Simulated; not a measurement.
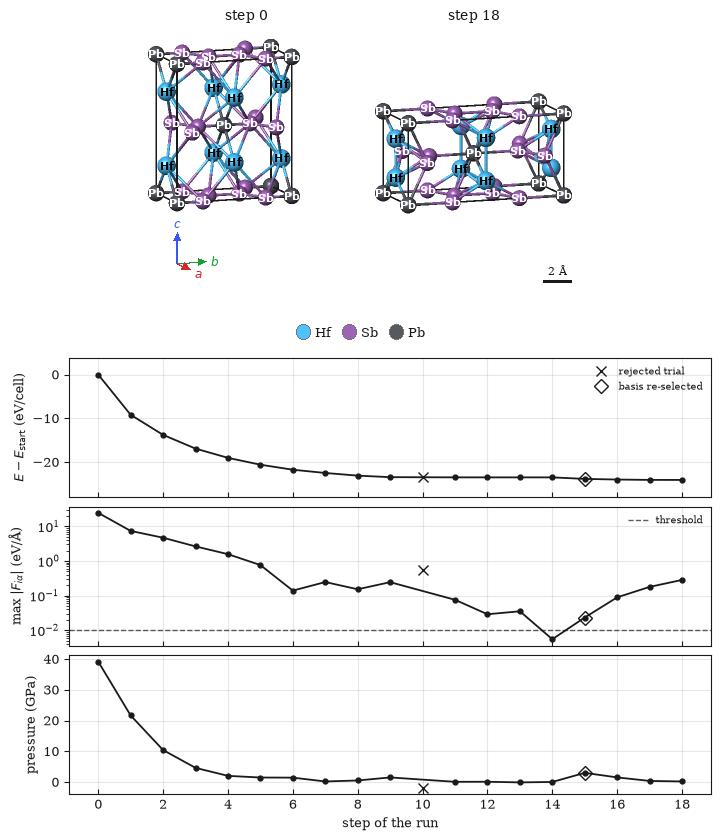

First and last geometry of a relaxation of solid Hf$_{2}$Sb$_{4}$Pb (built on the Tb2B4C-71 type type), with the history of the run. Style: ball-and-stick. Shown: the conventional cell (2 times the calculation's cell), slightly off an axis. Lengths and directions refer to the drawn axes.

These are results of an electronic-structure code, DFT, PBEsol, plane waves, PAW, not measurements. Settings: plane-wave cutoff 420 eV; k-point mesh 6 × 6 × 6; occupations fermi dirac; smearing width 0.03 eV; no spin polarisation; cell and atoms relaxed; force threshold 0.01 eV/Å; at most 120 steps.

What do the curves and the structures tell?

Answer. The run was cut off at its time limit before the relaxation converged, so the last structure is only a point on the way. The largest moves relative to the cell, 0.71 Å, are those of Sb atoms. Largest moves by element: Sb 0.71 Å, Hf 0.18 Å. Pb stays in place. Cell: a 4.413 → 5.336 Å (+20.9 %), b 8.853 → 11.996 Å (+35.5 %), c 10.233 → 6.033 Å (−41.0 %). Volume −3.4 %. Some distances before and after: Hf–Hf 5.450 → 2.858 Å, Pb–Sb 5.252 → 3.352 Å, Hf–Hf 4.782 → 3.174 Å, Pb–Sb 2.004 → 3.422 Å. New bonds form, among them: Hf–Hf (4.78 → 3.17 Å), Hf–Hf (5.45 → 2.86 Å). Bond angles that change, for instance: Hf–Sb–Hf 96.7° → 58.0°, Hf–Pb–Hf 85.4° → 118.5°, Hf–Pb–Hf 94.6° → 61.5°. The space group stays Immm (No. 71). After 16 accepted moves (18 points after the start) the energy has fallen by 24.079 eV per cell of the calculation. Largest force component: 25 eV/Å at the start, 0.28 eV/Å at the end. The pressure goes from 39.16 to 0.18 GPa. The line search rejected the trial step at point 10 of the run. The SCF was repeated once at an unchanged geometry on a basis and grid sized afresh for the cell, which shifted the energy by 0.349 eV per cell of the calculation at most. Cost: 5.8 min on 4 threads of Arm Neoverse V1, on a shared host, peak memory 1.1 GiB.
